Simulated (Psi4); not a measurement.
# GaBH$_{3}$ClO: single-point calculation

System: GaBH$_{3}$ClO.
Method: MP2/def2-TZVP, RHF (Psi4 1.11).

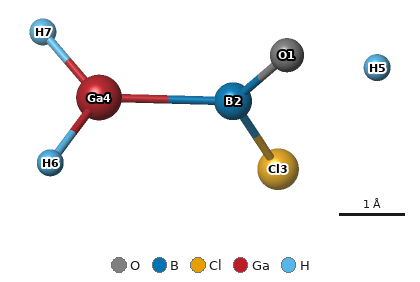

The structure as given in the input (ball-and-stick view, seen at a tilt; atoms are numbered from 1 in the order of the input). Sticks mark near contacts. Bond lengths as drawn: B–Cl 1.79 Å, B–Ga 2.09 Å, B–O 1.34 Å and Ga–H 1.57 Å.

### Results in brief

| quantity | value |
| --- | --- |
| outcome | converged |
| total energy | −2484.827736 hartree |
| SCF energy | −2484.062889 hartree |
| MP2 energy | −2484.827736 hartree |
| correlation energy | −0.764847 hartree |
| basis functions | 165 |
| HOMO of the SCF reference | −10.29 eV |
| LUMO of the SCF reference | 0.77 eV |
| hardware | 1 thread of Intel Xeon (Granite Rapids), 64 GiB of memory available, shared host |
| wall time | 3.3 s |
| peak memory | 0.34 GiB |

### Input file (job.py)
```python
import psi4

psi4.set_memory('1600 MB')
psi4.set_num_threads(1)
psi4.set_output_file('output.dat', False)

m = psi4.geometry("""
0 1
O     -1.59266118    -1.41062764     1.77199808
B     -0.05518000    -0.34444416     0.05385908
Cl     1.70396605    -2.36890776    -2.00291883
Ga     0.38758283     3.56936762    -0.34052676
H     -1.60796796    -4.14662604     1.71190290
H     -1.30126541     5.13084831    -2.22137117
H      2.49576129     5.04278708     1.14725462
units bohr
symmetry c1
""")

psi4.set_options(dict(num_frozen_docc=16))

energy_value = psi4.energy("mp2/def2-TZVP")
print('E =', round(energy_value, 9))
for k, v in sorted(psi4.core.scalar_variables().items()):
    print(f'{k:45s} {v:18.10f}')
```

Launched with:
```bash
python job.py
```

### Log
```
Psi4 1.11 release

    SCF Algorithm Type (re)set to DF.

   => Loading Basis Set <=

    Name: DEF2-TZVP
    Role: ORBITAL
    Keyword: BASIS

         ---------------------------------------------------------
                                   SCF
                              RHF Reference
                        1 Threads,   1525 MiB Core
         ---------------------------------------------------------

  ==> Geometry <==

    Molecular point group: c1
    Full point group: C1

    Geometry (in Bohr), charge = 0, multiplicity = 1:

       Center              X                  Y                   Z               Mass
    ------------   -----------------  -----------------  -----------------  -----------------
         O           -2.039200000309    -2.477680145704     2.249380673870    15.994914619570
         B           -0.501718820309    -1.411496665704     0.531241673870    11.009305360000
         CL           1.257427229691    -3.435960265704    -1.525536236130    34.968852682000
         GA          -0.058955990309     2.502315114296     0.136855833870    68.925573500000
         H           -2.054506780309    -5.213678545704     2.189285493870     1.007825032230
         H           -1.747804230309     4.063795804296    -1.743988576130     1.007825032230
         H            2.049222469691     3.975734574296     1.624637213870     1.007825032230

  Running in c1 symmetry.

  Rotational constants: A =      0.20338  B =      0.05705  C =      0.04543 [cm^-1]
  Rotational constants: A =   6097.06287  B =   1710.42522  C =   1361.89449 [MHz]
  Nuclear repulsion =  273.573182810828939

  Charge       = 0
  Multiplicity = 1
  Electrons    = 64
  Nalpha       = 32
  Nbeta        = 32

  ==> Algorithm <==

  SCF Algorithm Type is DF.
  DIIS enabled.
  MOM disabled.
  Fractional occupation disabled.
  Guess Type is SAD.
  Energy threshold   = 1.00e-08
  Density threshold  = 1.00e-08
  Integral threshold = 1.00e-12

  ==> Primary Basis <==

  Basis Set: DEF2-TZVP
    Blend: DEF2-TZVP
    Number of shells: 63
    Number of basis functions: 165
    Number of Cartesian functions: 187
    Spherical Harmonics?: true
    Max angular momentum: 3

   => Loading Basis Set <=

    Name: (DEF2-TZVP AUX)
    Role: JKFIT
    Keyword: DF_BASIS_SCF

  ==> Integral Setup <==

  DFHelper Memory: AOs need 0.125 GiB; user supplied 1.118 GiB.
  SCF_SUBTYPE=INCORE selected. In-core MEM_DF algorithm will be used.
  Using in-core AOs.

  ==> MemDFJK: Density-Fitted J/K Matrices <==

    J tasked:                   Yes
    K tasked:                   Yes
    wK tasked:                   No
    Memory [MiB]:              1144
    Algorithm:                 Core
    Schwarz Cutoff:           1E-12
    Mask sparsity (%):       5.2599
    Fitting Condition:        1E-10

   => Auxiliary Basis Set <=

  Basis Set: (DEF2-TZVP AUX)
    Blend: DEF2-UNIVERSAL-JKFIT
    Number of shells: 166
    Number of basis functions: 600
    Number of Cartesian functions: 768
    Spherical Harmonics?: true
    Max angular momentum: 5

  Minimum eigenvalue in the overlap matrix is 5.6808250947E-04.
  Reciprocal condition number of the overlap matrix is 9.6634536711E-05.
    Using symmetric orthogonalization.

  ==> Pre-Iterations <==

  SCF Guess: Superposition of Atomic Densities via on-the-fly atomic UHF (no occupation information).

   -------------------------
    Irrep   Nso     Nmo
   -------------------------
     A        165     165
   -------------------------
    Total     165     165
   -------------------------

  ==> Iterations <==

                           Total Energy        Delta E     RMS |[F,P]|

   @DF-RHF iter SAD: -2479.17422569755172   -2.47917e+03   0.00000e+00
   @DF-RHF iter   1: -2482.24352979505375   -3.06930e+00   1.84322e-02 ADIIS/DIIS
   @DF-RHF iter   2: -2480.75616954363340    1.48736e+00   2.80703e-02 ADIIS/DIIS
   @DF-RHF iter   3: -2484.04031789435430   -3.28415e+00   1.14354e-03 ADIIS/DIIS
   @DF-RHF iter   4: -2484.05596544199125   -1.56475e-02   7.69614e-04 ADIIS/DIIS
   @DF-RHF iter   5: -2484.06223686978092   -6.27143e-03   1.54167e-04 ADIIS/DIIS
   @DF-RHF iter   6: -2484.06280567694103   -5.68807e-04   4.36851e-05 DIIS
   @DF-RHF iter   7: -2484.06287984824803   -7.41713e-05   1.35102e-05 DIIS
   @DF-RHF iter   8: -2484.06288752907903   -7.68083e-06   6.03220e-06 DIIS
   @DF-RHF iter   9: -2484.06288928384402   -1.75476e-06   1.72149e-06 DIIS
   @DF-RHF iter  10: -2484.06288942893343   -1.45089e-07   6.64339e-07 DIIS
   @DF-RHF iter  11: -2484.06288944850576   -1.95723e-08   2.11166e-07 DIIS
   @DF-RHF iter  12: -2484.06288945051801   -2.01226e-09   6.18092e-08 DIIS
   @DF-RHF iter  13: -2484.06288945074402   -2.26009e-10   1.26898e-08 DIIS
   @DF-RHF iter  14: -2484.06288945074812   -4.09273e-12   3.66764e-09 DIIS
  Energy and wave function converged.

  ==> Post-Iterations <==

    Orbital Energies [Eh]
    ---------------------

    Doubly Occupied:

       1A   -378.810747     2A   -104.828339     3A    -48.164749
       4A    -42.493930     5A    -42.490475     6A    -42.490326
       7A    -20.615499     8A    -10.558596     9A     -8.025179
      10A     -8.024255    11A     -8.024166    12A     -7.672622
      13A     -6.391381    14A     -4.487985    15A     -4.480724
      16A     -4.480435    17A     -1.334698    18A     -1.199837
      19A     -1.195208    20A     -1.195034    21A     -1.188216
      22A     -1.187680    23A     -1.103377    24A     -0.696251
      25A     -0.613946    26A     -0.603933    27A     -0.558004
      28A     -0.540325    29A     -0.470409    30A     -0.463964
      31A     -0.423630    32A     -0.378103

    Virtual:

      33A      0.028469    34A      0.052545    35A      0.103814
      36A      0.146483    37A      0.160432    38A      0.177126
      39A      0.213071    40A      0.230514    41A      0.232651
      42A      0.244501    43A      0.277807    44A      0.286677
      45A      0.327435    46A      0.334731    47A      0.365586
      48A      0.379154    49A      0.397307    50A      0.434480
      51A      0.444713    52A      0.449902    53A      0.461199
      54A      0.507062    55A      0.509911    56A      0.542723
      57A      0.562189    58A      0.586544    59A      0.604397
      60A      0.619338    61A      0.657654    62A      0.660177
      63A      0.692226    64A      0.722160    65A      0.746714
      66A      0.776718    67A      0.833464    68A      0.841301
      69A      0.897415    70A      0.926058    71A      0.971783
      72A      0.976200    73A      0.992433    74A      1.056775
      75A      1.074250    76A      1.099599    77A      1.127346
      78A      1.127548    79A      1.172305    80A      1.174649
      81A      1.199567    82A      1.236751    83A      1.243994
      84A      1.251003    85A      1.328703    86A      1.332085
      87A      1.370360    88A      1.412204    89A      1.510231
      90A      1.591977    91A      1.645352    92A      1.743831
      93A      1.821656    94A      1.874166    95A      1.945466
      96A      1.976129    97A      1.979986    98A      2.041959
      99A      2.047129   100A      2.075094   101A      2.082121
     102A      2.117662   103A      2.127720   104A      2.139451
     105A      2.147730   106A      2.186775   107A      2.187380
     108A      2.217834   109A      2.243454   110A      2.258189
     111A      2.382791   112A      2.398511   113A      2.400717
     114A      2.412305   115A      2.442333   116A      2.502154
     117A      2.559201   118A      2.565511   119A      2.591946
     120A      2.604559   121A      2.611896   122A      2.620227
     123A      2.642550   124A      2.661396   125A      2.689607
     126A      2.711362   127A      2.719268   128A      2.754041
     129A      2.780701   130A      2.816654   131A      2.835077
     132A      2.869754   133A      3.041535   134A      3.058841
     135A      3.104476   136A      3.167629   137A      3.206103
     138A      3.341056   139A      3.367169   140A      3.495466
     141A      3.600845   142A      3.680444   143A      3.876660
     144A      4.041002   145A      4.111776   146A      4.558683
     147A      5.587206   148A      5.587490   149A      5.769684
     150A      5.814201   151A      5.916081   152A      6.007571
     153A      6.167156   154A      6.225719   155A      6.846568
     156A      7.065849   157A      7.191051   158A      7.343051
     159A      7.381733   160A     11.527663   161A     11.611572
     162A     12.040343   163A     15.367226   164A     25.875770
     165A     44.989759

    Final Occupation by Irrep:
              A
    DOCC [    32 ]
    NA   [    32 ]
    NB   [    32 ]

  @DF-RHF Final Energy: -2484.06288945074812

   => Energetics <=

    Nuclear Repulsion Energy =            273.5731828108289392
    One-Electron Energy =               -4004.8880998865020047
    Two-Electron Energy =                1247.2520276249251765
    Total Energy =                      -2484.0628894507481164

Computation Completed

Properties will be evaluated at   0.000000,   0.000000,   0.000000 [a0]

Properties computed using the SCF density matrix

 Multipole Moments:

 ------------------------------------------------------------------------------------
     Multipole            Electronic (a.u.)      Nuclear  (a.u.)        Total (a.u.)
 ------------------------------------------------------------------------------------

 L = 1.  Multiply by 2.5417464519 to convert [e a0] to [Debye]
 Dipole X            :          0.8235056           -1.0266554           -0.2031499
 Dipole Y            :          4.2918024           -4.8926286           -0.6008262
 Dipole Z            :         -0.8156383            1.0296027            0.2139644
 Magnitude           :                                                    0.6693600

 ------------------------------------------------------------------------------------

	total time  =          2 seconds =       0.03 minutes

  //>>>>>>>>>>>>>>>>>>>>>>>>>>>>>>>>>>>//
  //               DFMP2               //
  //<<<<<<<<<<<<<<<<<<<<<<<<<<<<<<<<<<<//

   => Loading Basis Set <=

    Name: (DEF2-TZVP AUX)
    Role: RIFIT
    Keyword: DF_BASIS_MP2

	 --------------------------------------------------------
	                          DF-MP2
	      2nd-Order Density-Fitted Moller-Plesset Theory
	              RMP2 Wavefunction,   1 Threads

	 --------------------------------------------------------

   => Auxiliary Basis Set <=

  Basis Set: (DEF2-TZVP AUX)
    Blend: DEF2-TZVP-RI
    Number of shells: 131
    Number of basis functions: 469
    Number of Cartesian functions: 600
    Spherical Harmonics?: true
    Max angular momentum: 5

	 --------------------------------------------------------
	                 NBF =   165, NAUX =   469
	 --------------------------------------------------------
	   CLASS    FOCC     OCC    AOCC    AVIR     VIR    FVIR
	   PAIRS      16      32      16     133     133       0
	 --------------------------------------------------------

	-----------------------------------------------------------
	 ==================> DF-MP2 Energies <====================
	-----------------------------------------------------------
	 Reference Energy          =   -2484.0628894507481164 [Eh]
	 Singles Energy            =      -0.0000000000000000 [Eh]
	 Same-Spin Energy          =      -0.2023547123440162 [Eh]
	 Opposite-Spin Energy      =      -0.5624918193108138 [Eh]
	 Correlation Energy        =      -0.7648465316548301 [Eh]
	 Total Energy              =   -2484.8277359824028281 [Eh]
	-----------------------------------------------------------
	 ================> DF-SCS-MP2 Energies <==================
	-----------------------------------------------------------
	 SCS Same-Spin Scale       =       0.3333333333333333 [-]
	 SCS Opposite-Spin Scale   =       1.2000000000000000 [-]
	 SCS Same-Spin Energy      =      -0.0674515707813387 [Eh]
	 SCS Opposite-Spin Energy  =      -0.6749901831729765 [Eh]
	 SCS Correlation Energy    =      -0.7424417539543153 [Eh]
	 SCS Total Energy          =   -2484.8053312047022700 [Eh]
	-----------------------------------------------------------

	total time  =          1 seconds =       0.02 minutes
```

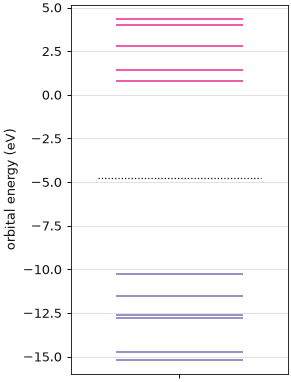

Orbital energies near the frontier (SCF reference); the dotted line parts filled from empty levels, and levels within 0.02 eV of each other stand side by side. Highest filled −10.29 eV, lowest empty 0.77 eV, 11.06 eV apart.
